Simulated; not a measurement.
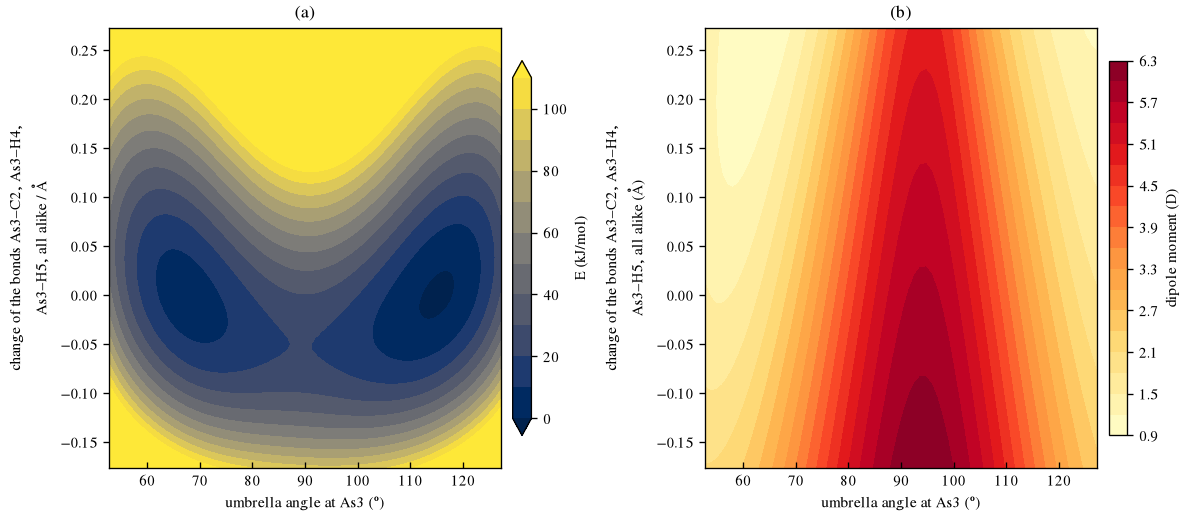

CH₂AsB, SMILES B#C[AsH2]. The first coordinate is: umbrella angle at As3 (between each of its bonds and their common axis; 90 is planar); the second: change of the bonds As3–C2, As3–H4, As3–H5, all alike. Nothing is relaxed (all other coordinates rigid). Grid: 11 × 11 points. Points are written as (first, second). Energies: kJ/mol, counted from the lowest grid point. Level of theory: RKS CAM-B3LYP-D4/def2-TZVP.

Panel (a) is the energy; panel (b) is the computed dipole moment, in D.

In the figure: filled contours, one colour for all values above the top of the scale. Between grid points the surface is interpolated.

How does the dipole moment vary over the map, and what is it at the lowest grid point?

Leaving out the highest fifth of the energies, it runs from 1.02 D at (60.2°, 0.228 Å) to 6.16 D at (97.4°, −0.177 Å). At the lowest grid point, (112.3°, 0.003 Å), it is 3.54 D.

The run behind this (5 atoms in its input) took 12 min on one thread of Arm Neoverse V2. Command: `dft run input.yaml --threads 1 --pin off --max-ram 2560MiB --backend cpu --events-out ev --progress --plain --runs-dir out`. The host was shared, and the program was a development build.
